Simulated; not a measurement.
# C2H3FGa (charge +1): what the fields show

Input file:

```
crystal:
  periodic: [false, false, false]
  atoms:
    - symbol: C
      position_ang: [-2.807068, -0.637438, 0.386921]
    - symbol: C
      position_ang: [-2.488067, -1.225550, -0.736669]
    - symbol: F
      position_ang: [-1.756420, -0.221800, 1.272393]
    - symbol: Ga
      position_ang: [-0.280201, 0.114789, 2.900672]
    - symbol: H
      position_ang: [-3.755635, -0.370800, 0.823740]
    - symbol: H
      position_ang: [-3.286019, -1.532278, -1.401356]
    - symbol: H
      position_ang: [-1.464250, -1.414535, -1.031525]
basis:
  gaussian: {orbitals: def2-TZVPD}
total_charge: 1
hamiltonian: {xc: {name: PBE0}}
output: {forces: true, orbitals: {seedname: orbitals}}
```

Run with:

```sh
dft run input.yaml --threads 2 --pin off --max-ram 4350MiB --events-out events.jsonl --progress --plain --runs-dir runs
```

Geometry: B3LYP-D3(BJ)/6-311G**.

Level of theory: isolated molecule in a Gaussian basis; Kohn-Sham density functional theory, functional PBE0.

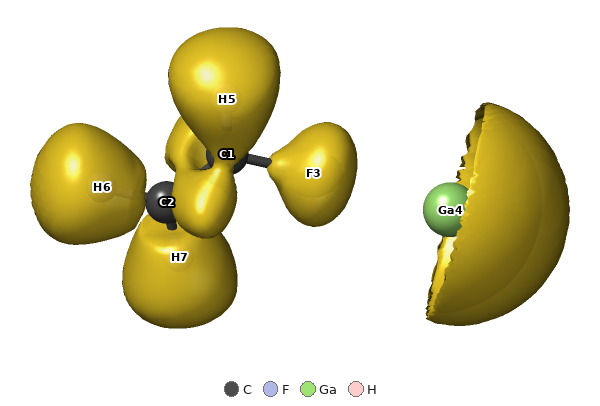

Figure 1. Isosurface of the electron localisation function at 0.75 (yellow), seen at a tilt. Only the valence region is drawn (cores and ρ < 0.01 e/Å³ removed).

Question: What do the ELF domains correspond to?

Answer: The ELF exceeds this value in three regions around hydrogen nuclei, one region on F in which the atom's valence shell and bonds are merged and one region wrapped around Ga (its valence shell).


C–C (1.31 Å): the ELF peaks at about 0.95 between the atoms: a short, multiple covalent bond. C–F (1.44 Å): the ELF peaks at about 0.80 between the atoms; a polar covalent bond.

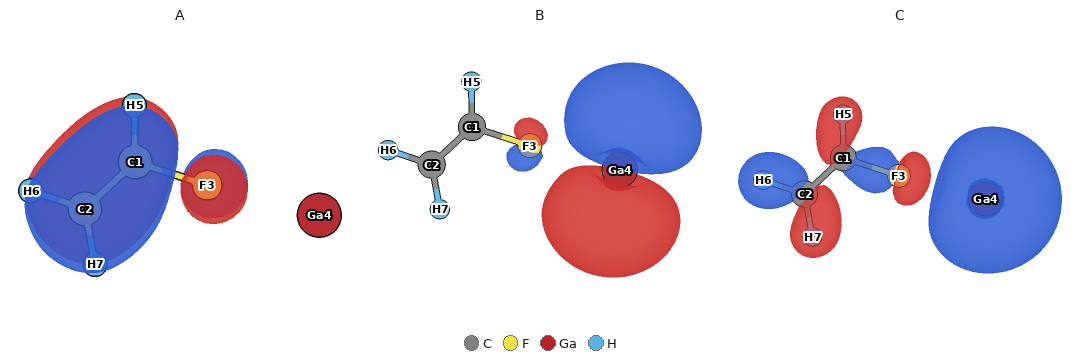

Figure 2. Three frontier orbitals at ±0.08 Å⁻³ᐟ² (red and blue are the two phases), in no order.

Question: Which picture is the HOMO−1, the HOMO and the LUMO?

Answer: C is the HOMO−1 (−14.94 eV). Its weight (Hirshfeld) is mainly on Ga4 (about 80 %) and F3 (about 5 %). A is the HOMO (−12.47 eV). Its weight (Hirshfeld) is mainly on C2 (about 40 %), C1 (about 40 %) and F3 (about 10 %); π-bonding across C2–C1. B is the LUMO (−7.03 eV). Its weight (Hirshfeld) is mainly on Ga4 (about 95 %).

Question: What is the HOMO–LUMO gap?

Answer: 5.44 eV between the orbital energies.

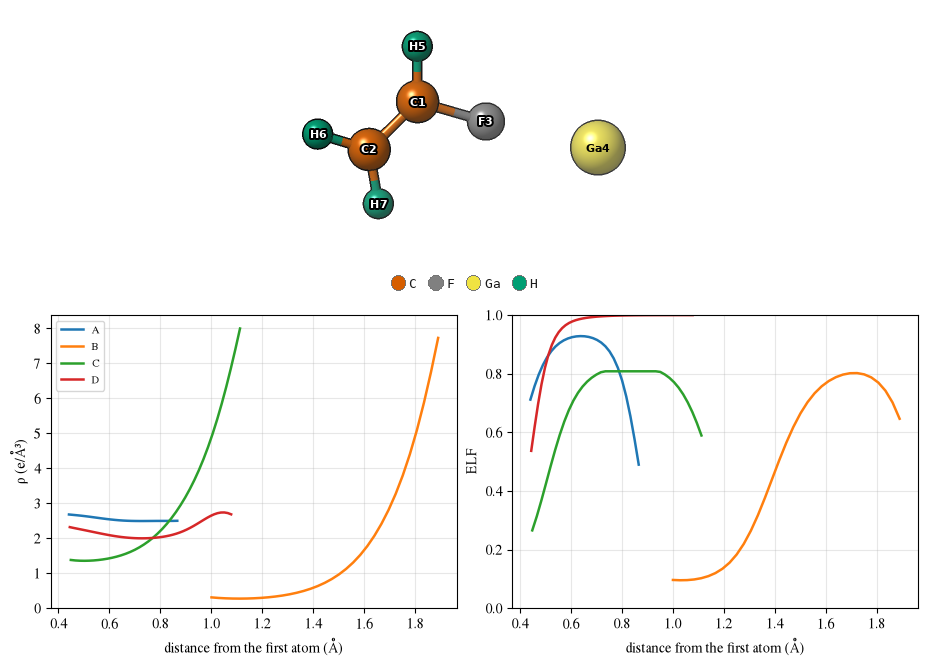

Figure 3. Electron density and ELF along straight lines between neighbouring atoms. The curves leave out the atomic cores. The structure is drawn too.

Question: Which curve belongs to which contact (C–C, C–F, C–H and Ga–F)? The first atom named is at distance zero.

Answer: Curve A: C–C (1.31 Å): the density is about 2.5 e/Å³ at the midpoint; the ELF peaks at about 0.95 between the atoms: a short, multiple covalent bond. Curve B: Ga–F (2.22 Å): ρ is about 0.27 e/Å³ halfway; the ELF is about 0.10 at the midpoint. Curve C: C–F (1.44 Å): the density is about 1.7 e/Å³ at the midpoint, with its minimum of 1.4 e/Å³ about 0.5 Å from C; the ELF peaks at about 0.80 between the atoms; a shared but strongly polarised pair. Curve D: C–H (1.08 Å): the density is about 2.2 e/Å³ at the midpoint; the ELF climbs to about 1 towards the hydrogen, as it does in any bond to H; a covalent bond by its length.

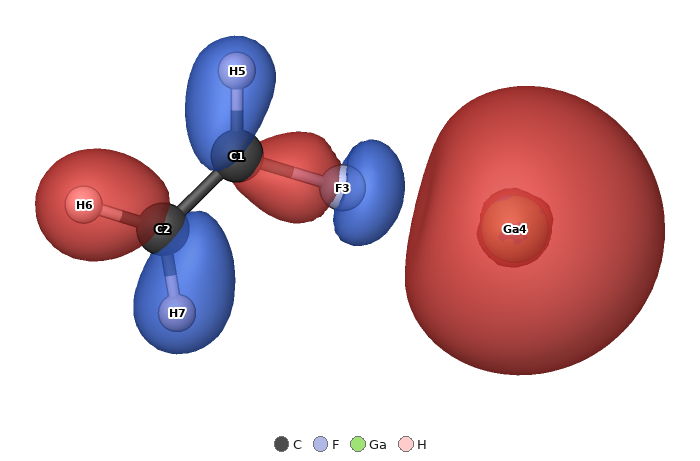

Figure 4. The HOMO−1 at ±0.08 Å⁻³ᐟ² (blue and red are the two phases), seen at a tilt.

Question: What is the character of this orbital?

Answer: It lies mainly on Ga4 (about 80 %) and F3 (about 5 %). Its energy is −14.94 eV.

The run behind this (7 atoms in its input) needed 3 s of wall time on 2 threads of Intel Xeon 6975P-C (Granite Rapids). The host was shared, so the time is rough. The program was a development build.
